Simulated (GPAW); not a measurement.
## SnGe (honeycomb monolayer): G0W0 on several meshes in GPAW

Wanted: mesh dependence and cost of G0W0 for SnGe (honeycomb monolayer).

Program: GPAW 26.7.0. Level of theory: LDA and many-body steps on it, plane waves. Results are calculated unless marked as measured.

## Step 1: Starting point

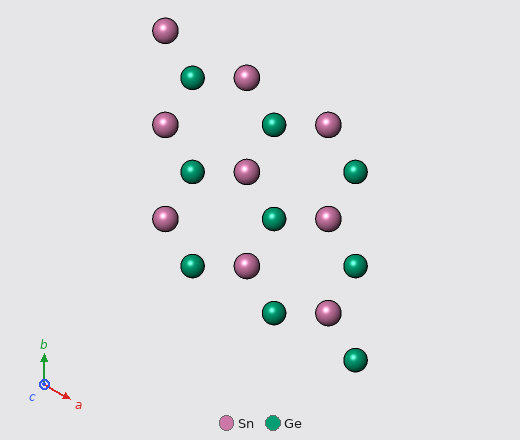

The cell as given, from above (tin pink, germanium teal). 3×3×1 cells are drawn.

The cell holds 2 atoms: 1 Sn and 1 Ge. Its edges and angles: a = 4.251 Å, b = 4.251 Å, c = 11.400 Å, α = 90.0°, β = 90.0°, γ = 120.0°. Vacuum lies along c.

As a file:

```cif
data_structure
_symmetry_space_group_name_H-M 'P 1'
_symmetry_Int_Tables_number 1
_cell_length_a 4.2515
_cell_length_b 4.2515
_cell_length_c 11.4000
_cell_angle_alpha 90.000
_cell_angle_beta 90.000
_cell_angle_gamma 120.000
_cell_volume 178.45
loop_
_atom_site_label
_atom_site_type_symbol
_atom_site_fract_x
_atom_site_fract_y
_atom_site_fract_z
_atom_site_occupancy
Sn1 Sn 0.33333 0.66667 0.46814 1
Ge2 Ge 0.66667 0.33333 0.53186 1
```

The structure was relaxed with LDA. The runs that relaxed it are not among those shown.

## Step 2: Empty states on the mesh, 6×6×1 mesh, 299 bands

This step: GPAW 26.7.0; DFT, LDA, plane waves, PAW.

The sums over transitions need many empty states on a uniform mesh; this step solves for them.

Contents of run.py:

```python
import json
import numpy as np
from gpaw.mpi import world
from gpaw import GPAW

calc = GPAW('gs.gpw').fixed_density(kpts={'size': (6, 6, 1), 'gamma': True},
    parallel={'domain': 1, 'band': 1},
    txt='nscf.txt')
calc.diagonalize_full_hamiltonian(nbands=299)
calc.write('full.gpw', mode='all')
res = {}
kpts = calc.get_ibz_k_points()
res['kpts'] = kpts
res['eigenvalues'] = [calc.get_eigenvalues(kpt=k) for k in range(len(kpts))]
res['n_electrons'] = calc.get_number_of_electrons()

if world.rank == 0:
    with open('result.json', 'w') as f:
        json.dump(res, f, default=lambda x: x.tolist())
```

Run with:

```sh
$ mpirun -n 4 gpaw python run.py
```

Numbers of over 12 decimals in the logs are rounded to 6 here.

The program printed:

```text
Diagonalizing LCAO Hamiltonian
Converting LCAO to pw mode
convergence criteria:
- Maximum integral of absolute [eigenst]ate change: 4e-08 eV^2 / valence electron
maximum number of iterations: 100

SCF iterations
|iter     |     time |      energy | eigst |  dens |
|iter:   1|  |             | +1.02 |       |
|iter:   2|  |             | +0.04 |       |
|iter:   3|  |             | -0.57 |       |
[...]
|iter:   9|  |             | -6.21 |       |
|iter:  10|  |             | -7.23 |       |
|iter:  11|  |             | -7.98c|       |
SCF steps: 11
  __  _  _
 | _ |_)|_||  |
 |__||  | ||/\| - 26.7.0

Input parameters:
  mode=PW(ecut=450.000000),
  convergence={'density': 1e-06, 'bands': -3},
  gpts=array([21, 21, 56]),
  kpts=MonkhorstPack(size=(6, 6, 1), gamma=True),
  maxiter=100,
  nbands=16,
  occupations=Occupations(name='fermi-dirac', width=0.001, fixmagmom=False),
  parallel={'domain': 1, 'band': 1},
  xc=XC(name='LDA')
Matrix size: 3861x3861
# Writing to full.gpw (mode='all')
  [... matrices ...]

timing:  # [seconds]
  Total: 110.006  # ━━━━━━━━━━━━━━━━━━━━━━━━━━━━━━━━━━━━━━━━━━━━━━━━━━━━━━━━━
```

The job ended after 1.9 min (4 MPI ranks of Arm Neoverse V1, shared host; peak memory 5 GiB; 7.6 min of CPU time).

This step gave:

* gap: 0.2069 eV
* k of the valence top: 0.3333, 0.3333, 0
* k of the conduction bottom: 0.3333, 0.3333, 0
* least direct gap: 0.2069 eV
* k points computed: 7
* lowest point of the top converged band, above the valence top: 77.5984 eV

On this mesh the gap is 0.207 eV.

## Step 3: 6×6×1

G0W0 replaces the xc potential by the self-energy, built once from these orbitals. Only a window of levels is corrected, while the sums run over the empty bands that the input names.

This step: G0W0 on LDA, plane waves, PAW.

Contents of run.py:

```python
import json
import numpy as np
from gpaw.mpi import world
from gpaw.response.g0w0 import G0W0

gw = G0W0('full.gpw',
    filename='gw',
    kpts=[0, 4],
    bands=(7, 11),
    ecut=24,
    nbands=47,
    truncation='2D',
    integrate_gamma='sphere',
    q0_correction=True,
    frequencies={'type': 'nonlinear', 'domega0': 0.15, 'omega2': 15.0},
    eta=0.1,
    nblocksmax=True)
gw.calculate()
res = {mode: {k: v for k, v in r.items() if k != 'sigma_eskwn'}
       for mode, r in gw.all_results.items()}

if world.rank == 0:
    with open('result.json', 'w') as f:
        json.dump(res, f, default=lambda x: x.tolist())
```

Run with:

```sh
$ mpirun -n 4 gpaw python run.py
```

The program printed:

```text
Using integrator: PointIntegrator
NonLinearFrequencyDescriptor(from 0.000 to 42.962 eV, 132 points)
Nonperiodic BCs:  [False False  True]
Using integrator: PointIntegrator
NonLinearFrequencyDescriptor(from 0.000 to 42.962 eV, 132 points)
Nonperiodic BCs:  [False False  True]
Applying analytical 2D correction to W:
    Evaluating Gamma point contribution to W on a 17x17x1 grid
  ___  _ _ _
 |   || | | |
 | | || | | |
 |__ ||_____|
 |___|

BZ k-points: Symmetries present (total): 6

  [... matrices ...]
36 k-points: 6 x 6 x 1 Monkhorst-Pack grid + [1/12,1/12,0.000000]
7 k-points in the irreducible part of the Brillouin zone
       k-points in crystal coordinates                weights
   0:     0.00000000    0.00000000    0.00000000          1/36
   1:     0.16666667    0.00000000    0.00000000          6/36
   2:     0.33333333   -0.16666667    0.00000000          6/36
   3:     0.33333333    0.00000000    0.00000000          6/36
   4:     0.33333333    0.33333333    0.00000000          2/36
   5:     0.50000000    0.33333333    0.00000000         12/36
   6:     0.50000000    0.50000000    0.00000000          3/36

Distributing spins, k-points and bands (1 x 2 x 4) over 1 process
Number of blocks: 4

Quasi particle states:
k-points (IBZ indices): [0, 4]
Band range: (7, 11)
  [... matrices ...]
Computational parameters:
Plane wave cut-off: 24 eV
Number of bands: 47
Coulomb cutoff: 2D
Broadening: 0.1 eV

fxc modes: GW
Kernel: RPA
Using full-frequency real axis integration
Summing all q:

Calculating screened Coulomb potential
2D Coulomb truncation
NonLinearFrequencyDescriptor(from 0.000 to 42.962 eV, 132 points)
Removing empty qpoint cache files...

Calculating chi0 body with:
    Ground state adapter containing:
    Number of spins: 1
    Number of kpoints: 36
    Number of irreducible kpoints: 7
    Number of completely occupied states: 9
    Number of partially occupied states: 9
    Occupied states memory: 3.391479 M / cpu

    Linear response parametrization:
    q_c: [1.3877787807814457e-17, 1.3877787807814457e-17, 0.0]
    Number of frequency points: 132
    Planewave cutoff: 24.0
    Number of bands: 47
    Number of planewaves: 51
    Broadening (eta): 0.1
    comm.size: 4
    kncomm.size: 1
    blockcomm.size: 4

    Memory estimate of potentially large arrays:
        chi0_wGG: 1.309708 M / cpu
Integrating chi0 body.

Symmetries of q_c:
    Direct symmetries (Uq -> q): 6
    Indirect symmetries (TUq -> q): 6
In total 12 allowed symmetries.

  [... matrices ...]
7 groups of equivalent kpoints. 80.555556% reduction.

Integral kind: spectral function
Integrating chi0 head and wings.

Symmetries of q_c:
    Direct symmetries (Uq -> q): 6
    Indirect symmetries (TUq -> q): 6
In total 12 allowed symmetries.

  [... matrices ...]
7 groups of equivalent kpoints. 80.555556% reduction.

Integral kind: spectral function wings

Calculating chi0 body with:
    Ground state adapter containing:
    Number of spins: 1
    Number of kpoints: 36
    Number of irreducible kpoints: 7
    Number of completely occupied states: 9
    Number of partially occupied states: 9
[... the further q-points ...]

Results:
f:      Occupation numbers
eps:     KS-eigenvalues [eV]
vxc:     KS vxc [eV]
exx:     Exact exchange [eV]
sigma:   Self-energies [eV]
dsigma:  Self-energy derivatives
Z:       Renormalization factors
qp:      QP-energies [eV]

k-point 0 (0): (0.000, 0.000, 0.000)                GW
band       f     eps     vxc     exx   sigma  dsigma       Z      qp
                                                                   GW
   7   1.000  -1.922 -14.156 -15.001   1.609  -0.535   0.651  -1.424
   8   1.000  -1.922 -14.156 -15.001   1.609  -0.535   0.651  -1.424
   9   0.000  -1.197 -14.058 -10.211  -2.157  -0.535   0.652  -0.096
  10   0.000   0.619  -7.385  -4.017  -2.837  -0.633   0.612   0.944

k-point 1 (4): (0.333, 0.333, 0.000)                GW
band       f     eps     vxc     exx   sigma  dsigma       Z      qp
                                                                   GW
   7   1.000  -5.061 -11.675 -14.070   2.868  -0.784   0.561  -4.796
   8   1.000  -1.701 -11.313 -11.130   0.442  -0.581   0.633  -1.306
   9   0.000  -1.495 -11.034  -8.475  -1.576  -0.598   0.626  -0.879
  10   0.000   2.448  -7.705  -3.877  -3.205  -0.474   0.678   2.872
```

The job ended after 21 s (4 MPI ranks; peak memory 1.6 GiB).

Numbers from this step:

```
G0W0 gap on the points computed              : 0.4268 eV
least direct G0W0 gap on the computed points : 0.4268 eV
Z at the valence top                         : 0.6326
Z at the conduction bottom                   : 0.6259
starting gap on the mesh                     : 0.2069 eV
k of the valence top                         : 0.3333, 0.3333, 0
k of the conduction bottom                   : 0.3333, 0.3333, 0
```

The gap on the mesh goes from 0.21 eV to 0.43 eV, a correction of +0.22 eV.

## Step 4: Empty states on the mesh, 9×9×1 mesh, 57 bands

This step: DFT, LDA, plane waves, PAW.

Contents of run.py:

```python
import json
import numpy as np
from gpaw.mpi import world
from gpaw import GPAW

calc = GPAW('gs.gpw').fixed_density(kpts={'size': (9, 9, 1), 'gamma': True},
    nbands=66,
    convergence={'bands': 57},
    txt='nscf.txt')
calc.write('full.gpw', mode='all')
res = {}
kpts = calc.get_ibz_k_points()
res['kpts'] = kpts
res['eigenvalues'] = [calc.get_eigenvalues(kpt=k) for k in range(len(kpts))]
res['n_electrons'] = calc.get_number_of_electrons()

if world.rank == 0:
    with open('result.json', 'w') as f:
        json.dump(res, f, default=lambda x: x.tolist())
```

Run with:

```sh
$ mpirun -n 4 gpaw python run.py
```

The program printed:

```text
Diagonalizing LCAO Hamiltonian
Converting LCAO to pw mode
convergence criteria:
- Maximum integral of absolute [eigenst]ate change: 4e-08 eV^2 / valence electron
maximum number of iterations: 100

SCF iterations
|iter     |     time |      energy | eigst |  dens |
|iter:   1|  |             | +3.83 |       |
|iter:   2|  |             | +2.40 |       |
|iter:   3|  |             | +1.35 |       |
[...]
|iter:  11|  |             | -6.95 |       |
|iter:  12|  |             | -7.37 |       |
|iter:  13|  |             | -7.91c|       |
SCF steps: 13
  __  _  _
 | _ |_)|_||  |
 |__||  | ||/\| - 26.7.0

Input parameters:
  mode=PW(ecut=450.000000),
  convergence={'bands': 57},
  gpts=array([21, 21, 56]),
  kpts=MonkhorstPack(size=(9, 9, 1), gamma=True),
  maxiter=100,
  nbands=66,
  occupations=Occupations(name='fermi-dirac', width=0.001, fixmagmom=False),
  parallel={},
  xc=XC(name='LDA')
# Writing to full.gpw (mode='all')
  [... matrices ...]

timing:  # [seconds]
  Total: 0.047  # ━━━━━━━━━━━━━━━━━━━━━━━━━━━━━━━━━━━━━━━━━━━━━━━━━━━━━━━━━━━
```

Run time: 19 s. Hardware: 4 MPI ranks; peak memory 0.83 GiB; 74 s of CPU time.

This step gave:

| Item | Value |
| --- | --- |
| gap | 0.2069 eV |
| k of the valence top | 0.3333, 0.3333, 0 |
| k of the conduction bottom | 0.3333, 0.3333, 0 |
| least direct gap | 0.2069 eV |
| k points computed | 12 |
| lowest point of the top converged band, above the valence top | 22.75 eV |

On this mesh the gap is 0.207 eV.

## Step 5: 9×9×1

This step: G0W0 on LDA, plane waves, PAW.

Contents of run.py:

```python
import json
import numpy as np
from gpaw.mpi import world
from gpaw.response.g0w0 import G0W0

gw = G0W0('full.gpw',
    filename='gw',
    kpts=[0, 6],
    bands=(7, 11),
    ecut=24,
    nbands=47,
    truncation='2D',
    integrate_gamma='sphere',
    q0_correction=True,
    frequencies={'type': 'nonlinear', 'domega0': 0.15, 'omega2': 15.0},
    eta=0.1,
    nblocksmax=True)
gw.calculate()
res = {mode: {k: v for k, v in r.items() if k != 'sigma_eskwn'}
       for mode, r in gw.all_results.items()}

if world.rank == 0:
    with open('result.json', 'w') as f:
        json.dump(res, f, default=lambda x: x.tolist())
```

Run with:

```sh
$ mpirun -n 4 gpaw python run.py
```

The program printed:

```text
Using integrator: PointIntegrator
NonLinearFrequencyDescriptor(from 0.000 to 43.686 eV, 133 points)
Nonperiodic BCs:  [False False  True]
Using integrator: PointIntegrator
NonLinearFrequencyDescriptor(from 0.000 to 43.686 eV, 133 points)
Nonperiodic BCs:  [False False  True]
Applying analytical 2D correction to W:
    Evaluating Gamma point contribution to W on a 11x11x1 grid
  ___  _ _ _
 |   || | | |
 | | || | | |
 |__ ||_____|
 |___|

BZ k-points: Symmetries present (total): 6

  [... matrices ...]
81 k-points: 9 x 9 x 1 Monkhorst-Pack grid
12 k-points in the irreducible part of the Brillouin zone
       k-points in crystal coordinates                weights
   0:     0.00000000    0.00000000    0.00000000          1/81
   1:     0.11111111    0.00000000    0.00000000          6/81
   2:     0.22222222   -0.11111111    0.00000000          6/81
[...]
9:     0.44444444    0.00000000    0.00000000          6/81
          ...
  11:     0.44444444    0.44444444    0.00000000          6/81

Distributing spins, k-points and bands (1 x 2 x 4) over 1 process
Number of blocks: 4

Quasi particle states:
k-points (IBZ indices): [0, 6]
Band range: (7, 11)
  [... matrices ...]
Computational parameters:
Plane wave cut-off: 24 eV
Number of bands: 47
Coulomb cutoff: 2D
Broadening: 0.1 eV

fxc modes: GW
Kernel: RPA
Using full-frequency real axis integration
Summing all q:

Calculating screened Coulomb potential
2D Coulomb truncation
NonLinearFrequencyDescriptor(from 0.000 to 43.686 eV, 133 points)
Removing empty qpoint cache files...

Calculating chi0 body with:
    Ground state adapter containing:
    Number of spins: 1
    Number of kpoints: 81
    Number of irreducible kpoints: 12
    Number of completely occupied states: 9
[...]
q_c: [0.0, 0.0, 0.0]
    Number of frequency points: 133
    Planewave cutoff: 24.0
    Number of bands: 47
    Number of planewaves: 51
    Broadening (eta): 0.1
    comm.size: 4
    kncomm.size: 1
    blockcomm.size: 4

    Memory estimate of potentially large arrays:
        chi0_wGG: 1.319630 M / cpu
Integrating chi0 body.

Symmetries of q_c:
    Direct symmetries (Uq -> q): 6
    Indirect symmetries (TUq -> q): 6
In total 12 allowed symmetries.

  [... matrices ...]
12 groups of equivalent kpoints. 85.185185% reduction.

Integral kind: spectral function
Integrating chi0 head and wings.

Symmetries of q_c:
    Direct symmetries (Uq -> q): 6
    Indirect symmetries (TUq -> q): 6
In total 12 allowed symmetries.

  [... matrices ...]
12 groups of equivalent kpoints. 85.185185% reduction.

Integral kind: spectral function wings

Calculating chi0 body with:
    Ground state adapter containing:
    Number of spins: 1
    Number of kpoints: 81
    Number of irreducible kpoints: 12
    Number of completely occupied states: 9
    Number of partially occupied states: 9
    Occupied states memory: 3.391479 M / cpu

[... the further q-points ...]

Results:
f:      Occupation numbers
eps:     KS-eigenvalues [eV]
vxc:     KS vxc [eV]
exx:     Exact exchange [eV]
sigma:   Self-energies [eV]
dsigma:  Self-energy derivatives
Z:       Renormalization factors
qp:      QP-energies [eV]

k-point 0 (0): (0.000, 0.000, 0.000)                GW
band       f     eps     vxc     exx   sigma  dsigma       Z      qp
                                                                   GW
   7   1.000  -1.922 -14.156 -14.865   1.500  -0.561   0.641  -1.415
   8   1.000  -1.922 -14.156 -14.865   1.500  -0.561   0.641  -1.415
   9   0.000  -1.197 -14.058 -10.426  -1.948  -0.528   0.654  -0.096
[...]
k-point 1 (6): (0.333, 0.333, 0.000)                GW
band       f     eps     vxc     exx   sigma  dsigma       Z      qp
                                                                   GW
[...]
9   0.000  -1.495 -11.034  -8.727  -1.342  -0.611   0.621  -0.895
  10   0.000   2.448  -7.705  -3.873  -3.208  -0.528   0.654   2.857
```

The job ended after 53 s (4 MPI ranks; peak memory 1.7 GiB).

Numbers from this step:

```yaml
g0w0_gap_on_the_points_computed: 0.4133 eV
least_direct_g0w0_gap_on_the_computed_points: 0.4133 eV
z_at_the_valence_top: 0.6159
z_at_the_conduction_bottom: 0.6209
starting_gap_on_the_mesh: 0.2069 eV
k_of_the_valence_top: 0.3333, 0.3333, 0
k_of_the_conduction_bottom: 0.3333, 0.3333, 0
```

Against G0W0 in GPAW (6×6×1 mesh, 47 bands, screening to 24 eV, full frequency, Hilbert transform), the gap moves by −0.013 eV.

## Step 6: The runs together

Times are wall times on 4 MPI ranks of Arm Neoverse V1, shared host, good to a factor of about two.

| run | mesh | bands | screening cutoff (eV) | DFT gap (eV) | gap on the mesh (eV) | direct (eV) | time |
| --- | --- | --- | --- | --- | --- | --- | --- |
| 6×6×1 | 6×6×1 | 47 | 24 | 0.207 | 0.427 | 0.427 | 21 s |
| 9×9×1 | 9×9×1 | 47 | 24 | 0.207 | 0.413 | 0.413 | 53 s |

## Step 7: Summary of results

| Property | Result |
| --- | --- |
| 6×6×1 | 0.427 eV |
| 9×9×1 | 0.413 eV |
| known limits | not at the basis limit; no spin-orbit coupling |

9×9×1: −0.013 eV against 6×6×1. Bands and cutoff are finite, so the gap is not at the basis limit. The miss can reach some tenths of an eV and take either sign; the mesh is an error of its own. These stock PAW sets were not made for GW; the filled d or f shell of Ge lies in the frozen core, which bears on start and correction. In the G0W0 runs levels were corrected at 2 k points alone, so a gap called «on the mesh» is the least over those, and an edge elsewhere would be missed. Mesh or cutoff lie under what a gap needs, so these runs test behaviour and cost; their gaps are not to be quoted. The many-body steps are scalar-relativistic: spin-orbit coupling is not in them.

[Paths, hosts, dates, memory and timing lines, banners, echoed tables and standing remarks are left out of the program output.]

[Logs are printed without paths, hosts, clocks, repeated set-up lines and the standing remarks that a program may print on its own settings, such as how far it seeks lower states.]

[Runs of the session that timed out or met a known fault of the program may be left out.]

[Hosts, paths, dates, database ids (printed as entryN), source tags and the programs' standing remarks are cut or masked in the printed files.]
